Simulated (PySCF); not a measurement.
C2H10NP2Si2 (doublet)

Input

```
{"job": {"kind": "epr", "basis": "pcH-1"}, "charge": 0, "multiplicity": 2}
C     -1.725544    -1.660981     0.557665
N     -1.291379    -0.400026     0.275387
C     -2.241446     0.495758    -0.335461
Si     0.270861     0.130554     0.796599
P      1.004324     1.860431    -0.453198
Si     2.830849     0.521875    -0.638528
P      1.948391    -1.330526     0.315885
H     -2.636165    -2.011132     0.114729
H     -1.025535    -2.343600     0.992844
H     -2.730813     0.009752    -1.181875
H     -3.007603     0.790257     0.386579
H     -1.725327     1.390151    -0.682285
H      0.326888     0.390925     2.248407
H      1.471656     2.598738     0.615272
H      3.201037     0.363343    -2.043660
H      3.949120     0.994408     0.176670
H      1.373688    -1.787897    -0.856015
```

Command:

```sh
OMP_NUM_THREADS=1 python probes_run.py task.json out
```

Geometry: GFN2-xTB.

The calculation used UKS B3LYP, pcH-1 on C H N P Si, non-relativistic, mean-field spin-orbit, GIAO (PySCF).

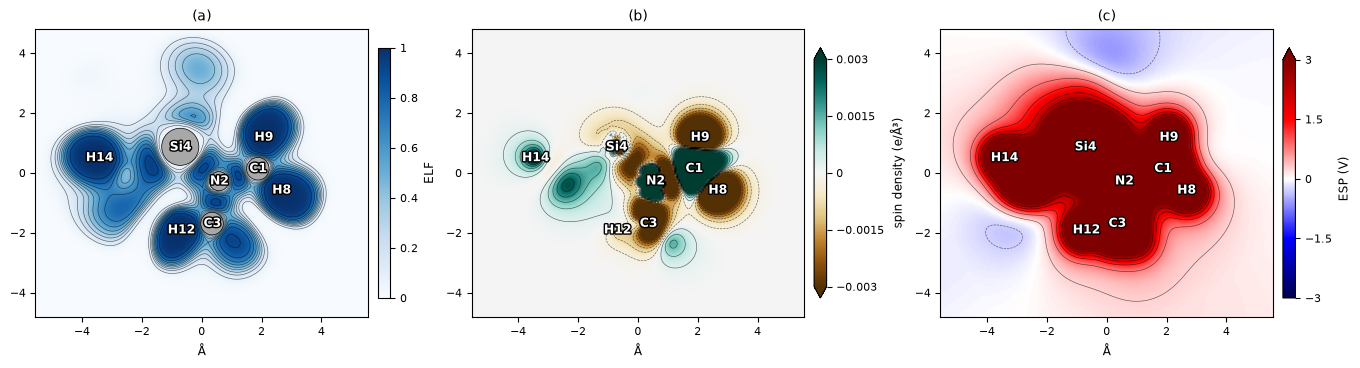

Figure 1. (a) electron localisation function; (b) spin density; (c) molecular electrostatic potential on the plane of atoms C1, N2 and Si4. Grey discs cover the atomic cores in the ELF map.

Q: Read the bonding off the picture.

A:
- The section cuts through C, N, Si and H sites.
- C–N (1.36 Å): the ELF peaks at about 0.90 between the atoms: a covalent bond.
- Si–N (1.73 Å): the ELF peaks at about 0.90 between the atoms (a shared but strongly polarised pair).
- C–H (1.07 Å): the ELF climbs to about 1 towards the hydrogen, as it does in any bond to H: an ordinary covalent bond to hydrogen.
- C–N (1.44 Å): the ELF peaks at about 0.95 between the atoms, as expected for a shared electron pair.
- The ELF also peaks beside P5, away from the bonds: non-bonding electrons, paired or unpaired.
- The unpaired spin (1 electron) lies mostly on C1 (about 0.6) and N2 (about 0.2), in electrons by Hirshfeld's partition.
- In this plane, outside the dense part of the molecule, the potential is most negative (−0.6 V) near P7, which lies off the plane.

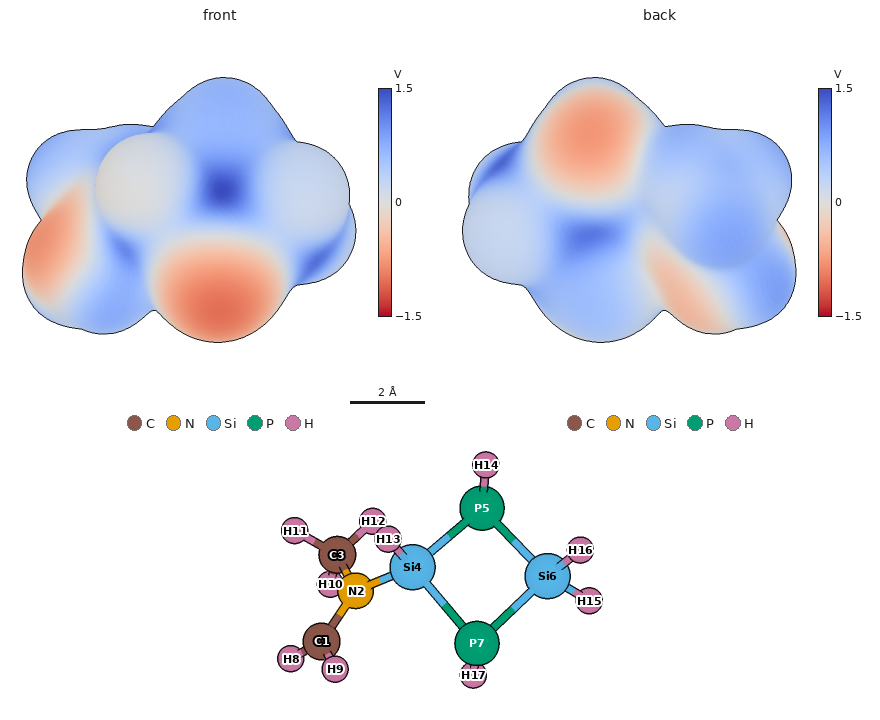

Figure 2. The molecular electrostatic potential painted on the density surface at 0.002 e/bohr³, seen from the front and from behind; red is negative and blue positive. The bare structure is drawn below in the same view.

Q: Which sites attract a positive test charge, and which a negative one?

A: A positive charge is drawn to the negative regions and a negative charge to the positive ones. The most negative region (about −1.0 V, or −23 kcal/mol for a unit charge) lies over P7, the most positive (about +1.4 V, or +32 kcal/mol for a unit charge) over Si4 and Si6.

Run time: the PySCF run behind this (17 atoms in its input) took 1.9 min of wall time on one thread of Intel Xeon at 2.6 GHz, with a peak memory of 1.1 GiB. The host was shared with other jobs.
